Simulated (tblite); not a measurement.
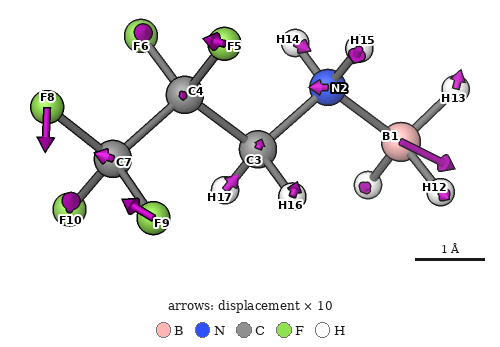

This is a relaxation of C3H7BF5N. The starting structure is drawn; purple arrows show the displacements, magnified 10 times. The two geometries are superimposed by the best rigid fit.

Style: ball-and-stick. Shown at a tilt.

Theory: tblite 0.8.0, GFN2-xTB geometry optimisation, gas phase. 

Question: Atoms of which element are displaced furthest, and by how much?

Answer: Boron: up to 0.11 Å, against 0.07 Å for fluorine.

Question: What happened in the run?

Answer: Over 21 geometry steps the energy falls by 43.4 kJ/mol. The atom that moves furthest after the best rigid fit is the B atom (0.11 Å). By element the largest moves are B 0.11 Å, F 0.07 Å, H 0.04 Å, C 0.03 Å, N 0.03 Å. Among the contacts that change: B–N 1.532 → 1.663 Å, C–F 1.392 → 1.325 Å, C–N 1.486 → 1.449 Å, H–N 1.051 → 1.016 Å. Among the angles between lasting bonds that change: N–B–H 111.2° → 105.5°, H–B–H 107.7° → 113.4°, N–B–H 109.1° → 104.7°. The run took 0.21 s on 1 thread of Arm Neoverse N1, on a shared host.
